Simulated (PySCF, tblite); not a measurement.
# C₃H₉GeNSi: geometry, infrared bands and NMR shifts

Wanted: the infrared bands and NMR shifts of C₃H₉GeNSi (`[NH2][Ge@H]1[CH2]C=C[SiH2]1`), by calculation.

The runs use tblite 0.8.0 and PySCF 2.14.0, with density-fitted response routines of our own; the level of theory stands in each step. All values are computed, except where a source is named. Atoms are numbered from 0 throughout.

### 1 The starting structure

15 atoms, charge 0, multiplicity 1; geometry from: force field or distance geometry start.

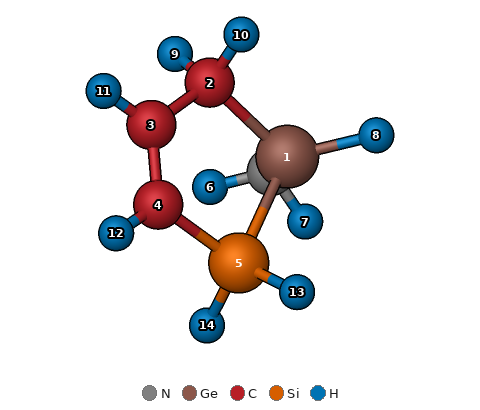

The starting geometry (nitrogen grey, germanium brown, carbon red, silicon orange, hydrogen blue), atoms numbered.

### 2 Geometry optimisation with GFN2-xTB

The job: settings as JSON, then the geometry in Å.

```
{"job": {"kind": "relax", "xc": "GFN2-xTB", "basis": "xTB"}, "charge": 0, "multiplicity": 1}
N      2.308200     0.689800    -0.750400
Ge     0.893300     0.700100     0.470000
C     -0.751700     1.255700    -0.365400
C     -1.736600     0.112100    -0.464700
C     -1.466000    -1.115500     0.048200
Si     0.149200    -1.406400     0.846900
H      1.983700     0.125100    -1.568700
H      3.093200     0.175300    -0.300300
H      1.235800     1.483700     1.771000
H     -0.543800     1.632700    -1.385100
H     -1.216600     2.075500     0.227100
H     -2.700600     0.273000    -0.929100
H     -2.196900    -1.914400    -0.022100
H     -0.002300    -1.685700     2.281200
H      0.946700    -2.393100     0.119500
```

The run is started by

```console
OMP_NUM_THREADS=1 python probes_run.py task.json out
```

The driver reads the jobs from task.json and runs them one after another.

The program printed:

```text
step      E/eV     max force
  0    -477.04982    1.962
  1    -477.17818    1.259
  2    -477.22313    0.532
  3    -477.25802    0.494
  4    -477.32198    0.678
  5    -477.35450    0.568
  6    -477.38395    0.380
  7    -477.40496    0.315
  8    -477.42487    0.452
  9    -477.44076    0.439
 10    -477.45426    0.261
 11    -477.46418    0.231
 12    -477.47223    0.222
 13    -477.47893    0.247
 14    -477.48423    0.169
 15    -477.48808    0.195
 16    -477.49071    0.149
 17    -477.49274    0.143
 18    -477.49471    0.144
 19    -477.49681    0.125
 20    -477.49893    0.133
 21    -477.50081    0.102
 22    -477.50242    0.097
 23    -477.50411    0.093
 24    -477.50619    0.134
 25    -477.50844    0.130
 26    -477.51020    0.092
 27    -477.51129    0.086
 28    -477.51221    0.089
 29    -477.51344    0.085
 30    -477.51496    0.091
 31    -477.51631    0.111
 32    -477.51721    0.090
 33    -477.51785    0.057
 34    -477.51841    0.055
 35    -477.51893    0.054
 36    -477.51938    0.064
 37    -477.51978    0.059
 38    -477.52020    0.055
 39    -477.52060    0.046
 40    -477.52087    0.045
 41    -477.52105    0.041
 42    -477.52121    0.036
 43    -477.52139    0.034
 44    -477.52154    0.028
 45    -477.52163    0.017
 46    -477.52168    0.017
 47    -477.52172    0.020
 48    -477.52178    0.022
 49    -477.52185    0.019
 50    -477.52191    0.023
 51    -477.52196    0.020
 52    -477.52201    0.016
 53    -477.52205    0.021
 54    -477.52211    0.024
 55    -477.52215    0.019
 56    -477.52218    0.013
 57    -477.52220    0.012
 58    -477.52222    0.013
 59    -477.52224    0.012
 60    -477.52226    0.012
 61    -477.52228    0.010
```

Step by step: (not every step is listed)

```
step  energy from step 0 (eV)  largest force (eV/Å)
   0                   0.0000                1.9615
   1                  -0.1284                1.2589
   2                  -0.1733                0.5321
   3                  -0.2082                0.4937
   4                  -0.2722                0.6780
   5                  -0.3047                0.5676
   6                  -0.3341                0.3801
   7                  -0.3551                0.3148
   8                  -0.3750                0.4522
  12                  -0.4224                0.2220
  16                  -0.4409                0.1487
  20                  -0.4491                0.1327
  24                  -0.4564                0.1343
  28                  -0.4624                0.0893
  32                  -0.4674                0.0901
  36                  -0.4696                0.0637
  40                  -0.4710                0.0446
  44                  -0.4717                0.0284
  48                  -0.4720                0.0220
  52                  -0.4722                0.0164
  56                  -0.4724                0.0127
  57                  -0.4724                0.0118
  58                  -0.4724                0.0126
  59                  -0.4724                0.0119
  60                  -0.4724                0.0122
  61                  -0.4725                0.0100
```

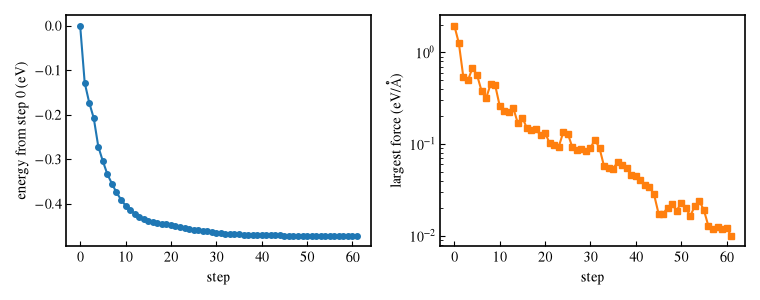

Energy and largest force along the relaxation.

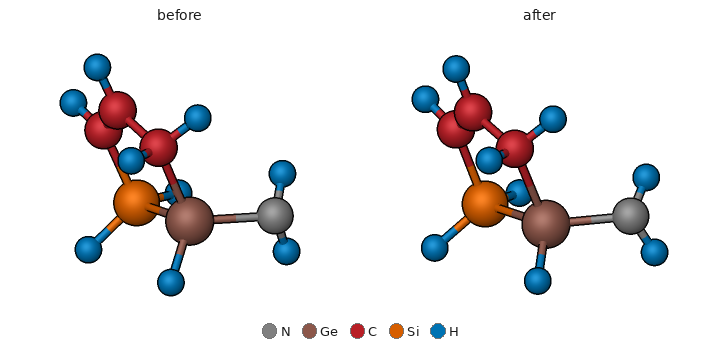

The geometry before (left) and after (right).

Close pairs (by a distance rule), those that changed most:

```
   bond  before (Å)  after (Å)  change (Å)
Ge1–Si5       2.266      2.351      +0.085
 Ge1–C2       1.927      2.001      +0.074
 C4–Si5       1.825      1.879      +0.053
 Ge1–H8       1.557      1.521      -0.036
  N0–H6       1.046      1.012      -0.034
 N0–Ge1       1.869      1.838      -0.031
  N0–H7       1.041      1.011      -0.030
  C3–C4       1.358      1.331      -0.026
```

The end geometry stands in the next job.

### 3 Infrared spectrum with GFN2-xTB

The job: settings as JSON, then the geometry in Å.

```
{"job": {"kind": "ir", "xc": "GFN2-xTB", "basis": "xTB"}, "charge": 0, "multiplicity": 1}
N      2.278454     0.831744    -0.751744
Ge     0.966936     0.563394     0.507072
C     -0.720386     1.197726    -0.361849
C     -1.713741     0.085120    -0.437888
C     -1.536691    -1.133491     0.068405
Si     0.065110    -1.561785     0.951658
H      2.127259     0.335152    -1.619968
H      3.222917     0.632943    -0.451060
H      1.390554     1.546815     1.587592
H     -0.530973     1.577591    -1.369205
H     -1.174191     2.030499     0.181973
H     -2.639927     0.332127    -0.952116
H     -2.324526    -1.866740    -0.044044
H     -0.157936    -1.870050     2.364914
H      0.742730    -2.693054     0.304348
```

The program printed:

```text
mode    cm-1     km/mol
  1      49.2      0.75
  2     122.9      4.31
  3     167.1      1.94
  4     201.7     35.82
  5     270.1      1.79
  6     282.4      0.35
  7     364.1      4.35
  8     425.8     15.24
  9     504.5     39.73
 10     515.2     84.67
 11     533.5    338.82
 12     563.3     84.58
 13     594.3    127.47
 14     624.7      6.57
 15     652.8     82.10
 16     668.3     73.51
 17     687.3    143.43
 18     756.9      9.58
 19     776.4    192.58
 20     787.6    112.37
 21     819.5    102.29
 22     933.4      0.03
 23     983.9     18.66
 24    1093.6      5.46
 25    1140.9     22.66
 26    1237.2      4.20
 27    1326.2      1.62
 28    1442.8     13.89
 29    1510.5     24.85
 30    1641.9     64.64
 31    1840.4    616.48
 32    2191.5    371.41
 33    2238.5    338.09
 34    2923.7     36.26
 35    2952.7     25.12
 36    2977.5     93.52
 37    3040.1     56.89
 38    3411.1      3.13
 39    3436.3      4.64
```

The strongest bands and the atoms that carry them (share of the mass-weighted mode):

```
cm⁻¹  km/mol                                 atoms
 534   338.8            H13 39 %, H8 28 %, N0 14 %
 594   127.5  H14 26 %, H8 20 %, H13 17 %, C2 10 %
 687   143.4             H7 40 %, H8 16 %, N0 14 %
 776   192.6                    H14 44 %, H13 41 %
 788   112.4            C4 43 %, Si5 19 %, C2 11 %
1840   616.5                               H8 98 %
2192   371.4                              H14 97 %
2238   338.1                              H13 97 %
```

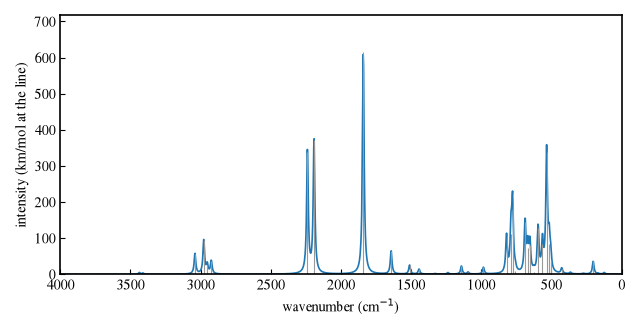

The infrared spectrum from these modes, unscaled. Lines are broadened to a width of 14 cm⁻¹ (Lorentzian).

### 4 Shielding tensors: PBE0/pcSseg-1

The job, as its differences from that of step 3:

```diff
@@ -1,2 +1,2 @@
-{"job": {"kind": "ir", "xc": "GFN2-xTB", "basis": "xTB"}, "charge": 0, "multiplicity": 1}
+{"job": {"kind": "nmr", "xc": "PBE0", "basis": "pcSseg-1"}, "charge": 0, "multiplicity": 1}
 N      2.278454     0.831744    -0.751744
```

Method: GIAO PBE0/pcSseg-1 NMR shielding, non-relativistic, gas phase.

The program printed:

```text
coarse grid: 56736 points
cycle   1  E = -2540.0308250060  dE = -1.086e-01  |g| = 9.771e-01  |ddm| = 3.663e+00
cycle   2  E = -2539.9509557814  dE =  7.987e-02  |g| = 1.108e+00  |ddm| = 1.249e+00
cycle   3  E = -2540.1280391690  dE = -1.771e-01  |g| = 1.461e-01  |ddm| = 8.768e-01
cycle   4  E = -2540.1322884654  dE = -4.249e-03  |g| = 5.913e-02  |ddm| = 1.537e-01
cycle   5  E = -2540.1329216322  dE = -6.332e-04  |g| = 9.211e-03  |ddm| = 5.080e-02
cycle   6  E = -2540.1329433442  dE = -2.171e-05  |g| = 3.132e-03  |ddm| = 1.248e-02
cycle   7  E = -2540.1329453372  dE = -1.993e-06  |g| = 1.224e-03  |ddm| = 3.307e-03
final grid: 117928 points
cycle   8  E = -2540.1329945806  dE =  7.779e-07  |g| = 2.156e-03  |ddm| = 3.538e-03
cycle   9  E = -2540.1329917225  dE =  2.858e-06  |g| = 3.940e-03  |ddm| = 5.292e-03
cycle  10  E = -2540.1329958009  dE = -4.078e-06  |g| = 1.451e-04  |ddm| = 3.431e-03
cycle  11  E = -2540.1329958060  dE = -5.160e-09  |g| = 2.707e-05  |ddm| = 1.820e-04
cycle  12  E = -2540.1329958061  dE = -8.777e-11  |g| = 3.115e-06  |ddm| = 2.091e-05
converged SCF energy = -2540.1329958061

GIAO shielding tensors (ppm)
atom      isotropic    diamagn.    paramagn.     s11        s22        s33       span
  0 N      266.459     318.705     -52.246    226.678    257.454    315.244     88.566
  1 Ge    1384.164    2757.808   -1373.644   1235.735   1406.690   1510.067    274.331
  2 C      154.417     252.560     -98.143    134.181    148.766    180.302     46.121
  3 C       23.390     254.659    -231.269    -95.773     16.088    149.854    245.627
  4 C       57.604     259.883    -202.279    -45.681     59.655    158.839    204.520
  5 Si     432.890     880.994    -448.104    413.284    423.548    461.839     48.555
  6 H       32.337      33.091      -0.754     23.687     29.376     43.949     20.262
  7 H       32.184      30.550       1.633     23.421     27.746     45.383     21.962
  8 H       26.521      29.402      -2.881     19.936     21.660     37.968     18.032
  9 H       29.798      31.671      -1.874     24.970     28.580     35.842     10.872
 10 H       29.269      30.698      -1.430     24.205     27.411     36.191     11.986
 11 H       24.298      29.983      -5.686     21.832     24.558     26.503      4.671
 12 H       25.436      29.644      -4.209     23.381     25.863     27.064      3.684
 13 H       27.710      28.409      -0.699     24.243     24.693     34.193      9.950
 14 H       27.617      28.683      -1.066     24.249     24.876     33.727      9.478
```

Run time: 27 s. Hardware: 1 thread of Arm Neoverse V1, shared host; peak memory 0.76 GiB.

The references, computed at this level on geometries of the same kind, shield at (ppm): 1H TMS 31.72, 13C TMS 186.9, 29Si TMS 349.2, 15N NH3 267.7, 73Ge GeMe4 1331. Their shielding less the atom's gives the shift. The references are single molecules in the gas phase, so shifts against H2O, NH3, PH3, H3PO4 or CFCl3 are not on the usual liquid scales and can be off by tens of ppm. Atoms listed in one row are averaged.

| atoms | environment | σ (ppm) | δ (ppm) |
| --- | --- | --- | --- |
| C3 | alkene CH | 23.4 | 163.5 |
| C4 | alkene CH | 57.6 | 129.3 |
| C2 | allylic sp3 CH2 bonded to Ge | 154.4 | 32.5 |
| H11 | hydrogen on an alkene CH | 24.30 | 7.42 |
| H12 | hydrogen on an alkene CH | 25.44 | 6.28 |
| H8 | hydrogen on a germanium bonded to C, N, Si, in a 5-membered ring | 26.52 | 5.20 |
| H14 | hydrogen on a silicon bonded to C, Ge, in a 5-membered ring | 27.62 | 4.10 |
| H13 | hydrogen on a silicon bonded to C, Ge, in a 5-membered ring | 27.71 | 4.01 |
| H10 | hydrogen on an allylic sp3 CH2 bonded to Ge | 29.27 | 2.45 |
| H9 | hydrogen on an allylic sp3 CH2 bonded to Ge | 29.80 | 1.92 |
| H6, H7 | hydrogen on a nitrogen bonded to Ge | 32.26 | -0.54 |
| N0 | nitrogen bonded to Ge, 2 H | 266.5 | 1.3 |
| Ge1 | germanium bonded to C, N, Si, H, in a 5-membered ring | 1384 | -53 |
| Si5 | silicon bonded to C, Ge, 2 H, in a 5-membered ring | 432.9 | -83.7 |

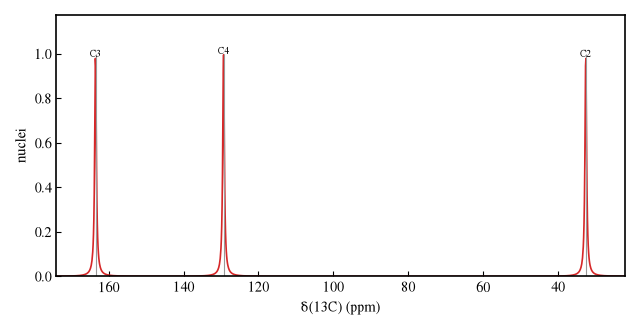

13C lines at the computed shifts, without couplings. Lines are broadened to a width of 0.52 ppm (Lorentzian).

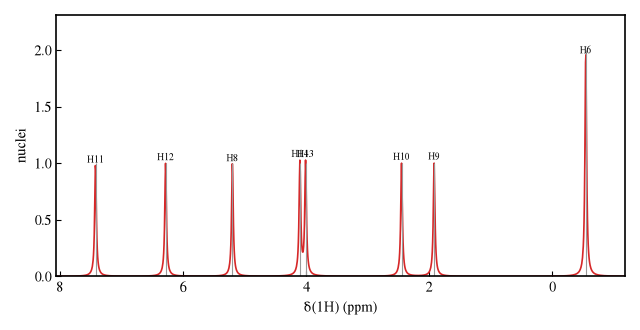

1H lines at the computed shifts, without couplings. Lines are broadened to a width of 0.03 ppm (Lorentzian).

Charges from the same density, by scheme (e):

```
atoms  Mulliken    IAO  Hirshfeld  ESP fit
   N0     -0.66  -0.79      -0.33    -0.95
  Ge1      0.34   0.62       0.31     0.27
   C2     -0.44  -0.52      -0.16     0.00
   C3     -0.14  -0.10      -0.03    -0.12
   C4     -0.40  -0.45      -0.16    -0.34
  Si5      0.56   0.42       0.22     0.25
```

ESP fit charges:

N0 -0.95; Ge1 0.27; C2 0.00; C3 -0.12; C4 -0.34; Si5 0.25; H6 0.36; H7 0.37; H8 -0.04; H9 0.07; H10 0.03; H11 0.10; H12 0.16; H13 -0.08; H14 -0.07

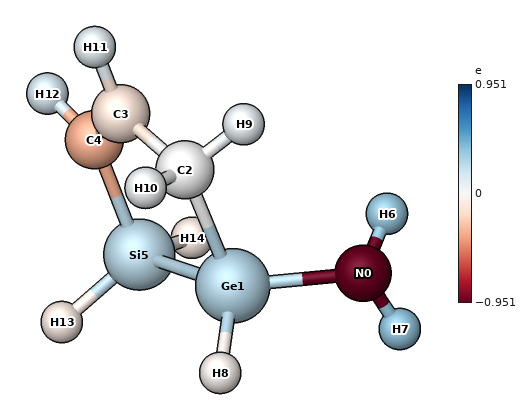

ESP fit charges, as colours on the atoms.

Mayer bond orders: N0–Ge1 0.93, Ge1–C2 0.91, C2–C3 1.02, C3–C4 1.92, C4–Si5 0.90, Si5–Ge1 0.87.

Ring of atoms Ge1, C2, C3, C4, Si5: NICS(0) -2.0, NICS(1) -3.0, NICS(1)zz -1.0 ppm (means of both faces).

### 5 Summary of results

| quantity | value |
| --- | --- |
| strongest single infrared mode (GFN2-xTB) | 1840 cm⁻¹, 616 km/mol |
| zero-point energy (GFN2-xTB) | 66.7 kcal/mol |
| 13C shifts against TMS (PBE0/pcSseg-1) | 163.5, 129.3, 32.5 ppm |
| 1H shifts against TMS (PBE0/pcSseg-1, means over atoms taken as alike) | 7.42, 6.28, 5.20, 4.10, 4.01, 2.45, 1.92, -0.54 ppm |
| 15N shifts against NH3 (PBE0/pcSseg-1) | 1.3 ppm |
| 73Ge shifts against GeMe4 (PBE0/pcSseg-1) | -53 ppm |
| 29Si shifts against TMS (PBE0/pcSseg-1) | -83.7 ppm |

**Reading.** The optimisation took 61 steps and gained 0.472 eV; among the close pairs (by a distance rule), Ge1–Si5 changed most, from 2.266 to 2.351 Å. All 39 modes are real, so the xTB geometry is a minimum. The strongest single mode, at 1840 cm⁻¹, moves mainly H8. Unscaled tight-binding wavenumbers are off by several per cent, some by more. Its intensities can rank the bands wrongly. At PBE0/pcSseg-1: Shielding is most anisotropic at Ge1 (span 274 ppm, paramagnetic term -1374 ppm). Spin-orbit coupling is left out, which matters for shieldings and couplings at and beside the heavy atoms.
